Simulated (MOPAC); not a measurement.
# C4H9BFO− (SMILES [BH3-][C@@H]1[C@H](F)[C@@H]1OC) at PM3 (COSMO dichloromethane)

What is the energy change on altering one bond length of C4H9BFO− at PM3 (COSMO dichloromethane)? 

The results are computed with MOPAC 23.2.5.

6 further runs of the same task are left out: 1 that didn't finish, 5 set aside as unsound or not needed.

### Step 1. The structure to begin with

The species is C4H9BFO− (16 atoms), meant as a singlet with charge -1. As SMILES, `[BH3-][C@@H]1[C@H](F)[C@@H]1OC`. Geometry: a rough force-field guess. This is one conformer, not always the lowest.

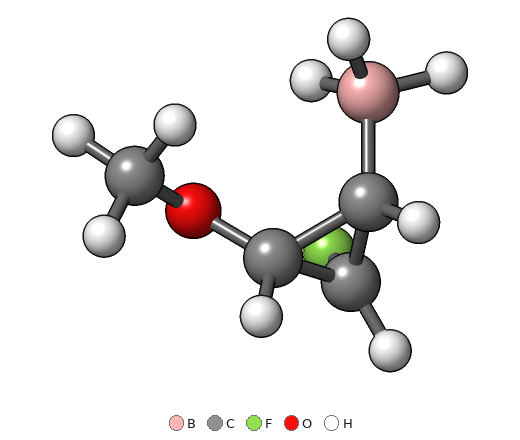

The structure, seen from a chosen angle (boron pink, carbon grey, fluorine green, oxygen red, hydrogen white).

### Step 2. Energy and one-electron properties at PM3 (COSMO dichloromethane)

File run.mop:

```
PM3 LOCALIZE MULLIK EPS=8.93 CHARGE=-1 1SCF AUX(PRECISION=6) T=10M THREADS=1
C4H9BFO charge -1
[BH3-][C@@H]1[C@H](F)[C@@H]1OC
B     -1.445100 1    -1.010700 1     0.477900 1
C     -0.644300 1     0.309600 1     0.957000 1
C     -0.814800 1     1.568200 1     0.110600 1
F     -1.570800 1     1.425300 1    -1.043100 1
C      0.509100 1     0.815600 1     0.086300 1
O      0.714700 1     0.135200 1    -1.131200 1
C      1.819500 1    -0.721700 1    -0.971900 1
H     -2.548500 1    -0.980200 1     0.925200 1
H     -0.887600 1    -1.976400 1     0.896700 1
H     -1.515400 1    -1.094900 1    -0.708900 1
H     -0.514600 1     0.506500 1     2.041800 1
H     -0.811500 1     2.535700 1     0.655400 1
H      1.348100 1     1.379300 1     0.552800 1
H      1.958800 1    -1.297500 1    -1.909700 1
H      2.751600 1    -0.141200 1    -0.789900 1
H      1.650600 1    -1.452800 1    -0.149200 1
```

Command:

```
$ mopac run.mop
```

run.out:

```text
MOPAC v23.2.5
PM3 CALCULATION RESULTS
[...]
           Empirical Formula: C4 H9 O B F  =    16 atoms
      MOLECULAR POINT GROUP   :   C1
[...]
     SCF FIELD WAS ACHIEVED
[...]
          FINAL HEAT OF FORMATION =       -137.48295 KCAL/MOL =    -575.22864 KJ/MOL
          VAN DER WAALS AREA      =        142.36 SQUARE ANGSTROMS
          DIELECTRIC ENERGY       =         -2.66149 EV
          COSMO AREA              =        142.36 SQUARE ANGSTROMS
          COSMO VOLUME            =        136.78 CUBIC ANGSTROMS
          IONIZATION POTENTIAL    =          8.972352 EV
          HOMO LUMO ENERGIES (EV) =         -8.972  3.347
          NO. OF FILLED LEVELS    =         21
          MOLECULAR WEIGHT        =        102.9229         POINT GROUP:  C1
[...]
                             CARTESIAN COORDINATES
   1    B       -1.445100000    -1.010700000     0.477900000
   2    C       -0.644300000     0.309600000     0.957000000
   3    C       -0.814800000     1.568200000     0.110600000
   4    F       -1.570800000     1.425300000    -1.043100000
   5    C        0.509100000     0.815600000     0.086300000
   6    O        0.714700000     0.135200000    -1.131200000
   7    C        1.819500000    -0.721700000    -0.971900000
   8    H       -2.548500000    -0.980200000     0.925200000
   9    H       -0.887600000    -1.976400000     0.896700000
  10    H       -1.515400000    -1.094900000    -0.708900000
  11    H       -0.514600000     0.506500000     2.041800000
  12    H       -0.811500000     2.535700000     0.655400000
  13    H        1.348100000     1.379300000     0.552800000
[...]
              NET ATOMIC CHARGES AND DIPOLE CONTRIBUTIONS
  ATOM NO.   TYPE          CHARGE      No. of ELECS.   s-Pop       p-Pop
    1          B          -0.422701        3.4227     0.83878     2.58392
    2          C          -0.138697        4.1387     1.19118     2.94752
    3          C          -0.051035        4.0510     1.18800     2.86304
    4          F          -0.155995        7.1560     1.78992     5.36607
    5          C          -0.050544        4.0505     1.18981     2.86073
    6          O          -0.217128        6.2171     1.84943     4.36769
    7          C           0.031171        3.9688     1.13928     2.82955
    8          H          -0.127946        1.1279     1.12795
    9          H          -0.119630        1.1196     1.11963
   10          H          -0.092473        1.0925     1.09247
   11          H           0.055422        0.9446     0.94458
   12          H           0.108140        0.8919     0.89186
[...]
 DIPOLE           X         Y         Z       TOTAL
 POINT-CHG.     6.738     5.583    -1.248     8.839
 HYBRID         0.588     0.466     0.418     0.859
 SUM            7.326     6.050    -0.830     9.537
[...]
 * JOB ENDED NORMALLY *
[...]
```

Run time: 0.04 s. Hardware: 1 thread of Arm Neoverse N1, shared host.

Atomic charges (e):

```tsv
atom	program's own	Mulliken
B1	-0.423	-0.077
C2	-0.139	-0.341
C3	-0.051	-0.143
F4	-0.156	-0.161
C5	-0.051	-0.133
O6	-0.217	-0.218
C7	+0.031	-0.158
H8	-0.128	-0.200
H9	-0.120	-0.189
H10	-0.092	-0.147
H11	+0.055	+0.124
H12	+0.108	+0.193
H13	+0.093	+0.172
H14	+0.036	+0.098
H15	+0.015	+0.076
H16	+0.037	+0.103
```

### Step 3. The distorted shape at the same level

File calc.mop:

```
PM3 1SCF CHARGE=-1 EPS=8.93 MULLIK LOCALIZE AUX(PRECISION=9) THREADS=1


B     -1.352092 +1    -0.952776 +1     0.496061 +1
C     -0.551292 +1     0.367524 +1     0.975161 +1
C     -0.721792 +1     1.626124 +1     0.128761 +1
F     -1.477792 +1     1.483224 +1    -1.024939 +1
C      0.602108 +1     0.873524 +1     0.104461 +1
O      0.807708 +1     0.193124 +1    -1.113039 +1
C      1.912508 +1    -0.663776 +1    -0.953739 +1
H     -2.455492 +1    -0.922276 +1     0.943361 +1
H     -0.794592 +1    -1.918476 +1     0.914861 +1
H     -1.422392 +1    -1.036976 +1    -0.690739 +1
H     -0.421592 +1     0.564424 +1     2.059961 +1
H     -0.718492 +1     2.593624 +1     0.673561 +1
H      1.441108 +1     1.437224 +1     0.570961 +1
H      2.051808 +1    -1.239576 +1    -1.891539 +1
H      2.751600 +1    -0.141200 +1    -0.789900 +1
H      1.743608 +1    -1.394876 +1    -0.131039 +1
```

Command:

```
$ mopac calc.mop
```

calc.out, cut to the lines that bear on the results:

```text
MOPAC v23.2.5
PM3 CALCULATION RESULTS
[...]
           Empirical Formula: C4 H9 O B F  =    16 atoms
      MOLECULAR POINT GROUP   :   C1
[...]
     SCF FIELD WAS ACHIEVED
[...]
          FINAL HEAT OF FORMATION =       -133.58476 KCAL/MOL =    -558.91864 KJ/MOL
          VAN DER WAALS AREA      =        141.94 SQUARE ANGSTROMS
          DIELECTRIC ENERGY       =         -2.66526 EV
          COSMO AREA              =        141.94 SQUARE ANGSTROMS
          COSMO VOLUME            =        136.49 CUBIC ANGSTROMS
          IONIZATION POTENTIAL    =          8.974190 EV
          HOMO LUMO ENERGIES (EV) =         -8.974  3.348
          NO. OF FILLED LEVELS    =         21
          MOLECULAR WEIGHT        =        102.9229         POINT GROUP:  C1
[...]
                             CARTESIAN COORDINATES
   1    B       -1.352092000    -0.952776000     0.496061000
   2    C       -0.551292000     0.367524000     0.975161000
   3    C       -0.721792000     1.626124000     0.128761000
   4    F       -1.477792000     1.483224000    -1.024939000
[...]
              NET ATOMIC CHARGES AND DIPOLE CONTRIBUTIONS
  ATOM NO.   TYPE          CHARGE      No. of ELECS.   s-Pop       p-Pop
    1          B          -0.422710        3.4227     0.83878     2.58392
    2          C          -0.138649        4.1386     1.19118     2.94746
    3          C          -0.050799        4.0508     1.18796     2.86284
    4          F          -0.155981        7.1560     1.78992     5.36606
    5          C          -0.050897        4.0509     1.18972     2.86117
    6          O          -0.219070        6.2191     1.84948     4.36959
    7          C           0.041993        3.9580     1.12264     2.83536
    8          H          -0.127962        1.1280     1.12796
    9          H          -0.119645        1.1196     1.11965
   10          H          -0.092410        1.0924     1.09241
   11          H           0.055417        0.9446     0.94458
   12          H           0.108126        0.8919     0.89187
[...]
 DIPOLE           X         Y         Z       TOTAL
 POINT-CHG.     6.717     5.569    -1.257     8.816
 HYBRID         0.622     0.491     0.427     0.900
 SUM            7.339     6.060    -0.831     9.554
[...]
 * JOB ENDED NORMALLY *
[...]
```

Run time: 0.04 s. Hardware: 1 thread of Arm Neoverse N1, shared host.

Atomic charges (e):

```tsv
atom	program's own	Mulliken
B1	-0.423	-0.077
C2	-0.139	-0.341
C3	-0.051	-0.143
F4	-0.156	-0.161
C5	-0.051	-0.134
O6	-0.219	-0.219
C7	+0.042	-0.157
H8	-0.128	-0.200
H9	-0.120	-0.189
H10	-0.092	-0.146
H11	+0.055	+0.124
H12	+0.108	+0.193
H13	+0.093	+0.172
H14	+0.035	+0.096
H15	+0.010	+0.084
H16	+0.035	+0.098
```

### Step 4. Results

At PM3 (COSMO dichloromethane):

```
                                                          quantity            value
                                          first shape: HOMO energy         -8.97 eV
                                          first shape: LUMO energy          3.35 eV
                                        first shape: HOMO–LUMO gap         12.32 eV
                                    first shape: heat of formation  -137.5 kcal/mol
                                      distorted shape: HOMO energy         -8.97 eV
                                      distorted shape: LUMO energy          3.35 eV
                                    distorted shape: HOMO–LUMO gap         12.32 eV
                                distorted shape: heat of formation  -133.6 kcal/mol
energy change with the C7–H15 bond shortened from 1.113 to 1.002 Å         0.169 eV
```

**Reading.** With the C7–H15 bond shortened from 1.113 to 1.002 Å the energy rises by 0.17 eV (16.3 kJ/mol). The first shape isn't relaxed at this level, so the change isn't measured from a minimum.
